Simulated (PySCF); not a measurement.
# C2H9GaS: NMR shielding calculation

- system: C2H9GaS
- method: GIAO HSE06/def2-SVP NMR shielding, non-relativistic, gas phase (PySCF 2.14.0)

The geometry comes from this level: GFN2-xTB. Figures and captions count atoms from 1; the log counts them from 0 in places.

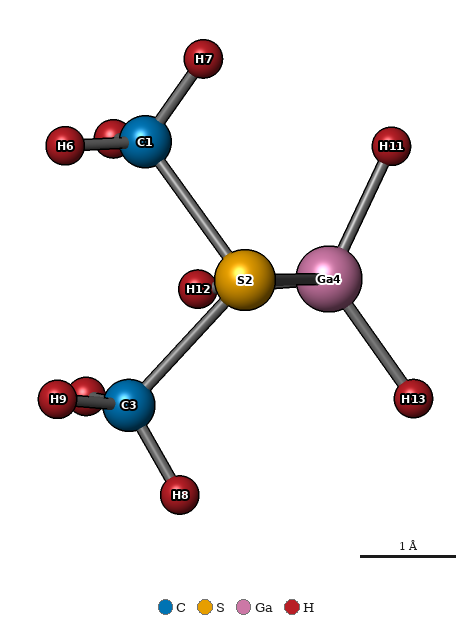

*The structure (ball-and-stick view, seen at a tilt; atoms are numbered from 1 in the order of the input). Sticks mark near contacts.*

### The input
```
{"job": {"kind": "nmr", "xc": "HSE06", "basis": "def2-SVP", "pop": true}, "charge": 0, "multiplicity": 1}
C     -0.379816     1.559996    -0.382148
S     -0.274963     0.364441     0.979729
C     -1.375988    -0.932293     0.344296
Ga     1.835800    -0.631243     0.149756
H      0.063626     1.137687    -1.285825
H     -1.422389     1.819719    -0.540973
H      0.179323     2.438904    -0.070861
H     -1.343842    -1.751102     1.058554
H     -2.384555    -0.534155     0.280265
H     -1.025973    -1.274900    -0.629119
H      2.747379     0.614401     0.181734
H      1.300171    -1.035977    -1.257794
H      2.076840    -1.774991     1.154657
```

The first line tells a small driver script what to run in PySCF; the rest is the geometry in Å.

Hardware: 1 CPU thread, shared host.

Launched with:
```bash
OMP_NUM_THREADS=1 python <driver script> task.json out
```

### The program's output
```
coarse grid: 46344 points
cycle   1  E = -2403.7135054288  dE = -4.594e-01  |g| = 4.732e-01  |ddm| = 3.326e+00
cycle   2  E = -2403.7093972499  dE =  4.108e-03  |g| = 5.453e-01  |ddm| = 5.777e-01
cycle   3  E = -2403.7461005475  dE = -3.670e-02  |g| = 4.014e-02  |ddm| = 3.163e-01
cycle   4  E = -2403.7465276517  dE = -4.271e-04  |g| = 1.068e-02  |ddm| = 7.374e-02
cycle   5  E = -2403.7465632780  dE = -3.563e-05  |g| = 2.880e-03  |ddm| = 1.712e-02
cycle   6  E = -2403.7465657352  dE = -2.457e-06  |g| = 8.854e-04  |ddm| = 3.359e-03
final grid: 95800 points
cycle   7  E = -2403.7464967739  dE =  9.594e-08  |g| = 1.460e-03  |ddm| = 2.846e-03
cycle   8  E = -2403.7464964365  dE =  3.374e-07  |g| = 1.939e-03  |ddm| = 2.828e-03
cycle   9  E = -2403.7464973029  dE = -8.664e-07  |g| = 8.565e-05  |ddm| = 1.671e-03
cycle  10  E = -2403.7464973053  dE = -2.394e-09  |g| = 1.050e-05  |ddm| = 1.474e-04
cycle  11  E = -2403.7464973054  dE = -2.274e-11  |g| = 2.664e-06  |ddm| = 1.837e-05
```

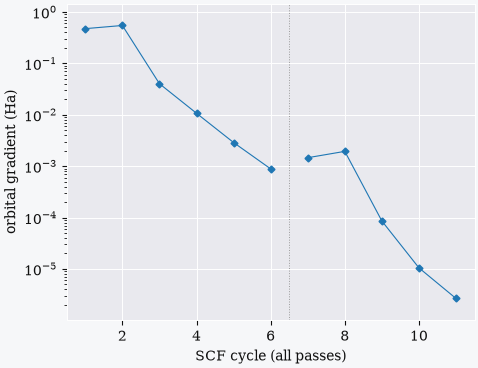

*Convergence of the self-consistent field: orbital gradient against the SCF cycle. The dotted line marks the change from a coarse to the final integration grid.*

The first 6 cycles use a coarse grid, the final grid takes over at cycle 7, and the field converges after 11 cycles in all.

```
converged SCF energy = -2403.7464973054

GIAO shielding tensors (ppm)
atom      isotropic    diamagn.    paramagn.     s11        s22        s33       span
  0 C      168.676     248.022     -79.346    154.121    154.976    196.930     42.809
  1 S      657.780    1055.791    -398.011    528.148    644.427    800.765    272.617
  2 C      168.308     247.938     -79.630    150.722    157.013    197.188     46.466
  3 Ga    1574.798    2638.497   -1063.699   1490.665   1572.665   1661.064    170.400
  4 H       29.200      31.064      -1.864     23.664     29.523     34.414     10.750
  5 H       29.971      30.415      -0.444     24.429     27.151     38.333     13.904
  6 H       29.625      29.986      -0.361     25.086     26.179     37.610     12.524
  7 H       29.637      29.961      -0.324     24.897     26.504     37.509     12.611
  8 H       29.831      30.212      -0.381     24.215     26.998     38.279     14.064
  9 H       29.401      31.141      -1.741     24.223     29.179     34.800     10.577
 10 H       27.175      29.585      -2.411     20.212     23.781     37.531     17.319
 11 H       27.504      30.386      -2.882     20.632     25.443     36.436     15.804
 12 H       27.115      29.394      -2.279     20.045     23.290     38.010     17.966
```

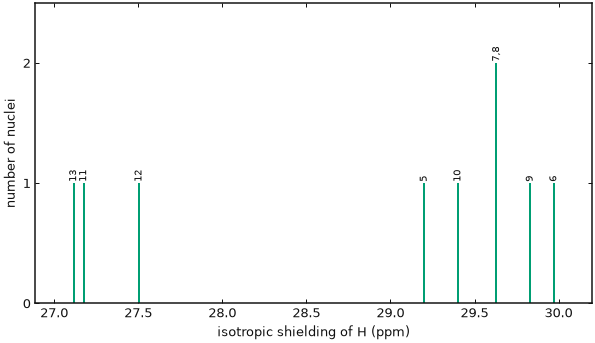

*Isotropic shieldings of the hydrogen nuclei in this fixed geometry, labelled by atom number; shielding grows to the right, so chemical shift grows to the left.*

The least shielded is H13 (27.1 ppm), the most shielded H6 (30.0 ppm).

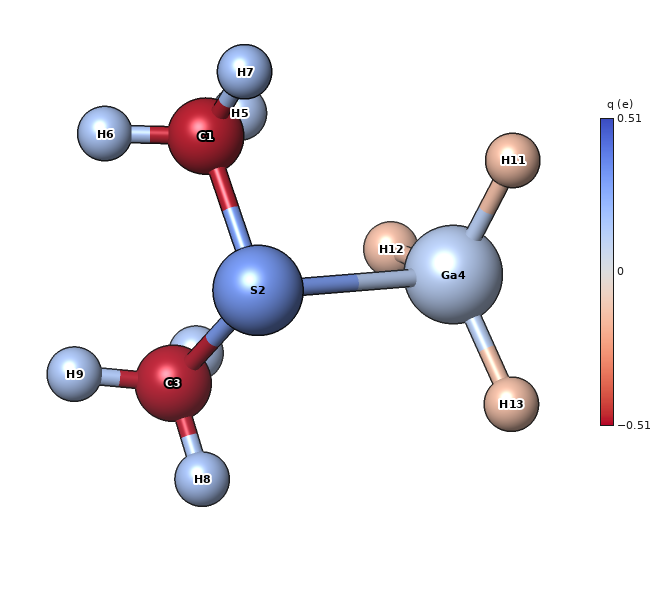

*IAO charges, as the colour of each atom (ball-and-stick view, seen at a tilt; atoms are numbered from 1 in the order of the input).*

By element: C −0.49, S +0.31, Ga +0.13 and H −0.17 to +0.18 e.

### Results in brief

| quantity | value |
| --- | --- |
| outcome | converged |
| total energy | −2403.746497 hartree |
| HOMO | −7.15 eV |
| LUMO | 0.12 eV |
| dipole moment | 4.56 D |
| isotropic shielding, C | 168.3 to 168.7 ppm |
| isotropic shielding, S | 657.8 ppm |
| isotropic shielding, Ga | 1574.8 ppm |
| isotropic shielding, H | 27.1 to 30.0 ppm |
| wall time | 20 s |
| peak memory | 0.68 GiB |

### Remarks

Settings chosen away from the usual ones: HSE06/def2-SVP. Spin–orbit coupling is left out, which matters for the heavy atoms.

Hardware: one thread of Arm Neoverse V1. The machine was shared with other jobs.
